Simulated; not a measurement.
# C₄H₅OP (SMILES Cc1cpco1): what the fields show

Input

```
basis:
  gaussian:
    orbitals: def2-SVPD
crystal:
  periodic: [false, false, false]
  atoms:
    - {symbol: C, position_ang: [1.259847, -0.206192, 0.706874]}
    - {symbol: C, position_ang: [0.317661, 0.382371, -0.280333]}
    - {symbol: C, position_ang: [-1.016010, 0.666554, -0.202989]}
    - {symbol: C, position_ang: [-0.033071, 1.229170, -2.332934]}
    - {symbol: O, position_ang: [0.871807, 0.699525, -1.481048]}
    - {symbol: P, position_ang: [-1.628219, 1.375950, -1.721948]}
    - {symbol: H, position_ang: [0.733753, -0.432590, 1.643001]}
    - {symbol: H, position_ang: [1.706887, -1.136951, 0.321006]}
    - {symbol: H, position_ang: [2.086697, 0.488545, 0.927643]}
    - {symbol: H, position_ang: [-1.610186, 0.472882, 0.691411]}
    - {symbol: H, position_ang: [0.388251, 1.492212, -3.304765]}
total_charge: 0
magnetization:
  spin_polarized: false
  initial_magnetization: 0
hamiltonian:
  xc: {name: PBE0}
output: {forces: true, orbitals: {seedname: orbitals}}
```

Launched as:

```sh
dft run input.yaml --threads 2 --pin off --max-ram 4350MiB --events-out events.jsonl --progress --plain --runs-dir runs
```

Geometry: r2SCAN-D4/def2-SVP.

All numbers below come from isolated molecule in a Gaussian basis; Kohn-Sham density functional theory, functional PBE0.

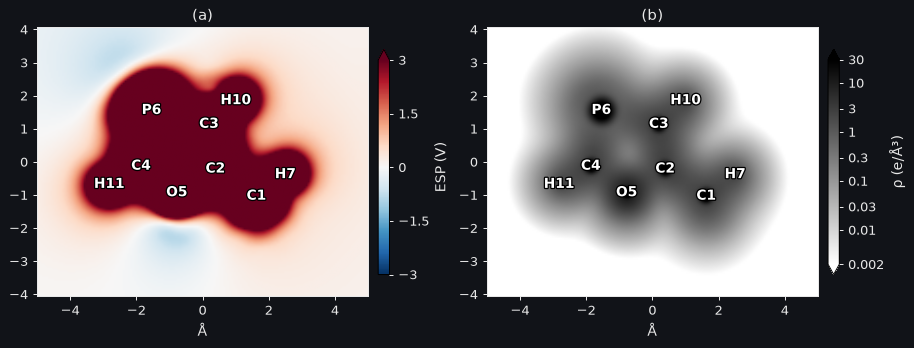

Figure 1. (a) molecular electrostatic potential; (b) total electron density on the plane of atoms C1, C2 and C3.

> Describe what can be read from this map.

- The plane passes through C, O, P and H nuclei.
- C–O (1.35 Å): the density is about 2.4 e/Å³ at the midpoint.
- C–C (1.37 Å): ρ at the midpoint is about 2.2 e/Å³.
- C–P (1.71 Å): ρ is about 1.3 e/Å³ halfway.
- C–H (1.09 Å): ρ is about 1.9 e/Å³ halfway.
- C–C (1.49 Å): ρ is about 1.8 e/Å³ halfway.
- In this plane, outside the dense part of the molecule, the potential is most negative (−0.8 V) near O5.

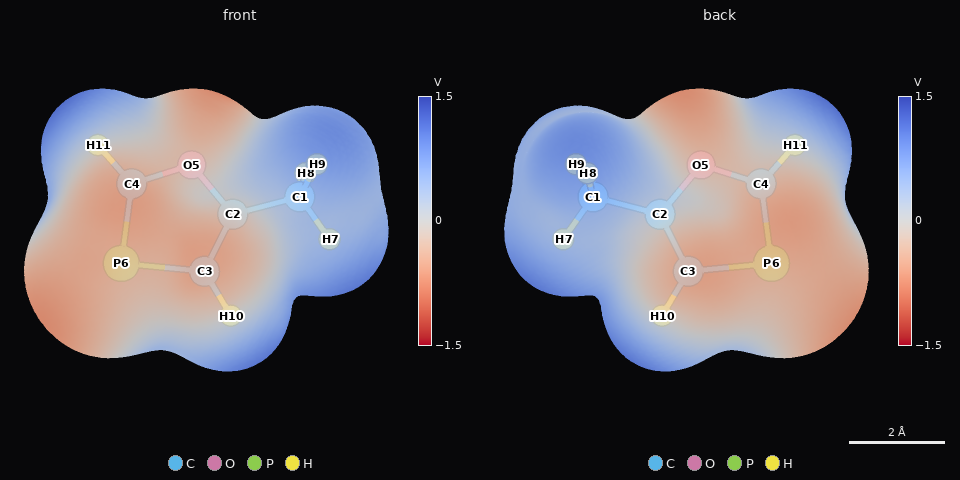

Figure 2. The electrostatic potential painted on the density surface at 0.002 e/bohr³, seen from the front and from behind; the colour scale runs from red (negative) to blue (positive).

> Which sites attract a positive test charge, and which a negative one?

A positive charge is drawn to the negative regions and a negative charge to the positive ones. The most negative region (about −0.7 V) lies over O5 and P6, the most positive (about +1.1 V) over H7, H10 and H11.

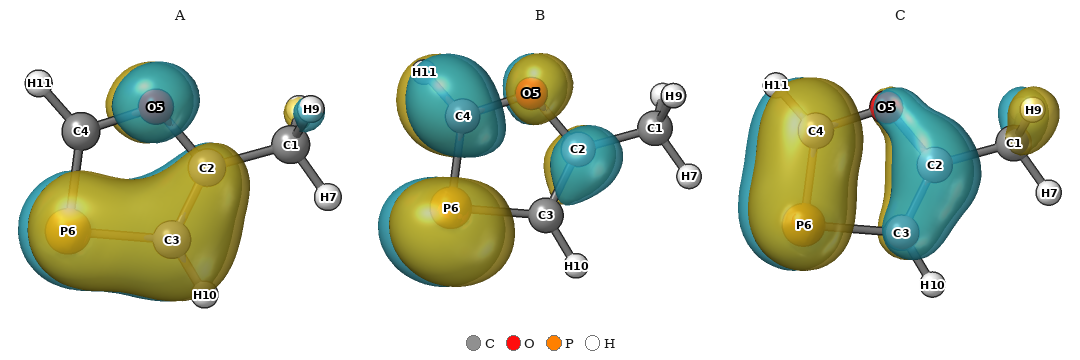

Figure 3. Three frontier orbitals at ±0.1 Å⁻³ᐟ² (yellow and cyan are the two phases), in no order.

> Which picture is the HOMO−1, the HOMO and the LUMO?

A is the HOMO−1 (−7.87 eV). It lies mainly on C3 (about 40 %), P6 (about 25 %), O5 (about 15 %) and C2 (about 15 %); π-bonding across C3–P6. C is the HOMO (−6.65 eV). By Hirshfeld shares it lies mainly on C4 (about 30 %), P6 (about 30 %), C2 (about 15 %) and C3 (about 5 %); π-bonding across C4–P6. B is the LUMO (−0.85 eV). Its weight (Hirshfeld) is mainly on P6 (about 40 %), C4 (about 30 %), O5 (about 15 %) and C2 (about 5 %); π-antibonding (π*) across P6–C4.

> What is the HOMO–LUMO gap?

5.80 eV between the orbital energies.

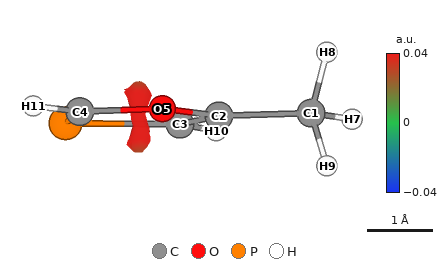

Figure 4. Non-covalent interaction (NCI) plot: the surface where the reduced density gradient is 0.5, for densities under 0.05 a.u., coloured by sign(λ₂)ρ; seen from one side.

> Which non-covalent interactions does the plot reveal?

Inside the ring or cage of C2, C3, C4, O5 and P6: steric crowding (red).

The run behind this (11 atoms in its input) needed 6.9 s (wall time) on 2 threads of Intel Xeon at 2.7 GHz. The host was shared, so the time is rough. The program was a development build.
